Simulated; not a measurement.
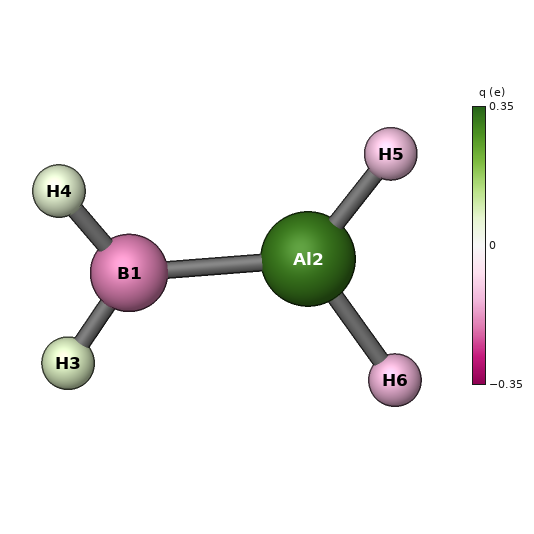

Atoms are coloured by their Mulliken charges. Geometry: atoms displaced at random (about 0.07 Å) from a stationary point of GFN2-xTB. Level of theory: RKS ωB97M-V/def2-TZVPP.

Give the Mulliken charges atom by atom.

```csv
atom,value (e)
B1,−0.20
Al2,0.31
H3,0.08
H4,0.07
H5,−0.12
H6,−0.14
```

Mulliken values depend strongly on the basis set and can even reverse the polarity of a bond.

Cost: the wB97M-V/def2-TZVPP run behind this (6 atoms in its input) took 1.7 s on 4 threads (processor not recorded). The program was a development build.
